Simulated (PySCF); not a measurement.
**CH9AsGaN: one change and its effect**

System: CH9AsGaN, SMILES C[NH][GaH2-][AsH3+].
Method of run A: TDDFT PBE0/aug-cc-pVDZ, vertical, gas phase, core orbitals frozen in the response (PySCF 2.14.0).

The geometry comes from this level: PBE0-D3(BJ)/def2-SVP. Text and figures count atoms from 1; the logs count them from 0 in places.

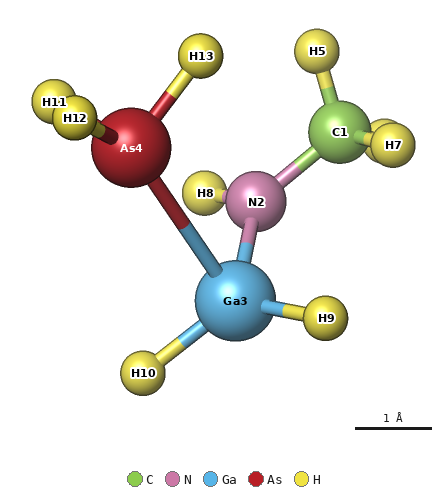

Fig. 1: The input geometry (ball-and-stick view, seen at a tilt; atoms are numbered from 1 in the order of the input). Sticks mark near contacts.

## Input, run A
```
{"job": {"kind": "uv", "xc": "PBE0", "basis": "aug-cc-pVDZ"}, "charge": 0, "multiplicity": 1}
C     -1.709625     0.838658    -0.513332
N     -1.115310    -0.283355     0.162141
Ga    -0.088663    -1.618726    -0.577927
As     2.136852     0.074640    -0.003794
H     -1.368489     1.818285    -0.122659
H     -2.816078     0.842290    -0.461571
H     -1.447201     0.816313    -1.583311
H     -1.326450    -0.314425     1.153404
H      0.021756    -1.598439    -2.141214
H      0.300310    -2.803861     0.369597
H      2.016613     0.459090     1.457384
H      3.642066     0.306899    -0.081339
H      1.760355     1.445854    -0.528928
```

The first line tells a small driver script what to run in PySCF; the rest is the geometry in Å.

Command:
```bash
OMP_NUM_THREADS=1 python <driver script> task.json out
```

Hardware: 1 CPU thread, shared host.

## Output (run A)
```
coarse grid: 47296 points
cycle   1  E = -4258.2372749204  dE = -1.187e+00  |g| = 4.322e-01  |ddm| = 7.235e+00
cycle   2  E = -4258.1410217506  dE =  9.625e-02  |g| = 7.544e-01  |ddm| = 2.221e+00
cycle   3  E = -4258.2821702724  dE = -1.411e-01  |g| = 8.178e-02  |ddm| = 1.343e+00
cycle   4  E = -4258.2838015281  dE = -1.631e-03  |g| = 1.976e-02  |ddm| = 2.705e-01
cycle   5  E = -4258.2838889648  dE = -8.744e-05  |g| = 6.793e-03  |ddm| = 5.847e-02
cycle   6  E = -4258.2839002949  dE = -1.133e-05  |g| = 1.153e-03  |ddm| = 1.464e-02
cycle   7  E = -4258.2839006346  dE = -3.396e-07  |g| = 2.036e-04  |ddm| = 3.907e-03
final grid: 96912 points
cycle   8  E = -4258.2838836978  dE = -3.924e-08  |g| = 1.961e-04  |ddm| = 7.523e-03
cycle   9  E = -4258.2838836991  dE = -1.281e-09  |g| = 1.886e-04  |ddm| = 1.168e-03
cycle  10  E = -4258.2838837092  dE = -1.014e-08  |g| = 1.338e-05  |ddm| = 4.979e-04
cycle  11  E = -4258.2838837093  dE = -7.003e-11  |g| = 4.345e-06  |ddm| = 3.970e-05
converged SCF energy = -4258.2838837093

Static polarisability (au): isotropic 93.432, principal 79.441 92.270 108.584

Singlet excitations
state   eV       nm        f      main configurations
  1   4.7577    260.6   0.03205   H->L 0.92
  2   5.0017    247.9   0.01301   H->L+2 0.88
  3   5.2126    237.9   0.14316   H->L+1 0.86
  4   5.2630    235.6   0.01090   H->L+3 0.85, H->L+2 0.09
  5   5.7269    216.5   0.00378   H->L+4 0.90
  6   5.8563    211.7   0.04158   H->L+5 0.79, H->L+6 0.15
  7   6.1123    202.8   0.01472   H->L+7 0.58, H->L+6 0.34
  8   6.1623    201.2   0.00673   H->L+6 0.41, H->L+7 0.38, H->L+5 0.10
  9   6.3261    196.0   0.02279   H->L+9 0.63, H->L+8 0.15, H->L+10 0.12
 10   6.4612    191.9   0.00353   H->L+10 0.72, H->L+9 0.16

Triplet excitations (Tamm-Dancoff, eV): 4.2181 4.7370 4.8369 5.0706
```

The input of run B differs as follows (lines with − go, lines with + come):
```diff
-"basis": "aug-cc-pVDZ"
+"basis": "def2-TZVPD"
```

What does this change do to the results?

The total energy of run B is 56.5 kcal/mol lower, which measures the change of settings and not a stability. The LUMO goes from −0.55 to −0.36 eV. The lowest excitation goes from 4.76 to 4.96 eV. The strongest computed line goes from 5.21 to 5.28 eV (the strongest in each run, whichever transition that is). The number of SCF iterations is the same. The basis functions go from 199 to 263.

## Output (run B)
```
coarse grid: 47296 points
cycle   1  E = -4258.2905019721  dE = -1.217e+00  |g| = 8.701e-01  |ddm| = 3.238e+00
cycle   2  E = -4258.1476528968  dE =  1.428e-01  |g| = 1.258e+00  |ddm| = 1.672e+00
cycle   3  E = -4258.3647463015  dE = -2.171e-01  |g| = 2.080e-01  |ddm| = 1.091e+00
cycle   4  E = -4258.3737855290  dE = -9.039e-03  |g| = 3.918e-02  |ddm| = 1.890e-01
cycle   5  E = -4258.3739867430  dE = -2.012e-04  |g| = 1.546e-02  |ddm| = 4.448e-02
cycle   6  E = -4258.3740182157  dE = -3.147e-05  |g| = 2.089e-03  |ddm| = 1.527e-02
cycle   7  E = -4258.3740190656  dE = -8.499e-07  |g| = 4.515e-04  |ddm| = 3.043e-03
final grid: 96912 points
cycle   8  E = -4258.3740003438  dE = -6.439e-08  |g| = 4.991e-04  |ddm| = 7.170e-03
cycle   9  E = -4258.3740003314  dE =  1.236e-08  |g| = 6.067e-04  |ddm| = 9.554e-04
cycle  10  E = -4258.3740003829  dE = -5.151e-08  |g| = 7.049e-05  |ddm| = 4.618e-04
cycle  11  E = -4258.3740003839  dE = -9.659e-10  |g| = 1.565e-05  |ddm| = 6.077e-05
converged SCF energy = -4258.3740003839

Static polarisability (au): isotropic 93.094, principal 79.253 92.055 107.974

Singlet excitations
state   eV       nm        f      main configurations
  1   4.9558    250.2   0.03137   H->L 0.80, H->L+1 0.17
  2   5.1838    239.2   0.06826   H->L+3 0.78, H->L+1 0.09
  3   5.2762    235.0   0.07858   H->L+1 0.57, H->L+2 0.28, H->L 0.09
  4   5.3222    233.0   0.02643   H->L+2 0.66, H->L+3 0.15, H->L+1 0.15
  5   6.1889    200.3   0.02505   H->L+4 0.59, H->L+5 0.22, H->L+6 0.16
  6   6.2639    197.9   0.01617   H->L+5 0.69, H->L+4 0.27
  7   6.4249    193.0   0.03247   H->L+6 0.49, H->L+7 0.32, H->L+5 0.08
  8   6.5723    188.6   0.00740   H-1->L 0.78
  9   6.5807    188.4   0.01344   H->L+7 0.54, H->L+6 0.26, H-1->L 0.12
 10   6.9184    179.2   0.03657   H->L+8 0.95

Triplet excitations (Tamm-Dancoff, eV): 4.2777 4.8339 5.0578 5.1086
```

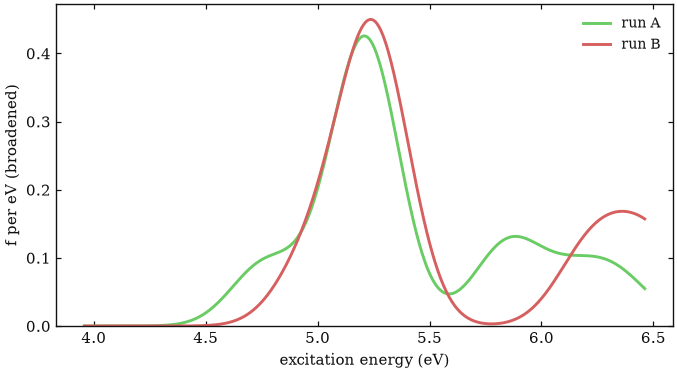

Fig. 2: Absorption of the two runs from their computed states, each broadened by a Gaussian of 0.35 eV full width; the range ends where the shorter list of states ends.

## The two runs side by side

| quantity | run A | run B |
| --- | --- | --- |
| outcome | converged | converged |
| total energy (hartree) | −4258.283884 | −4258.374000 |
| HOMO (eV) | −6.17 | −6.20 |
| LUMO (eV) | −0.55 | −0.36 |
| dipole moment (D) | 2.06 | 2.05 |
| lowest excitation (eV) | 4.76 | 4.96 |
| SCF iterations | 11 | 11 |
| strongest computed line (eV) | 5.21 | 5.28 |
| basis functions | 199 | 263 |
| wall time (shared host) | 40 s | 62 s |

For both runs: Spin–orbit coupling is left out, which matters for the heavy atoms.

Hardware for the timed runs behind this: one thread of Arm Neoverse V1. The machines were shared with other jobs.
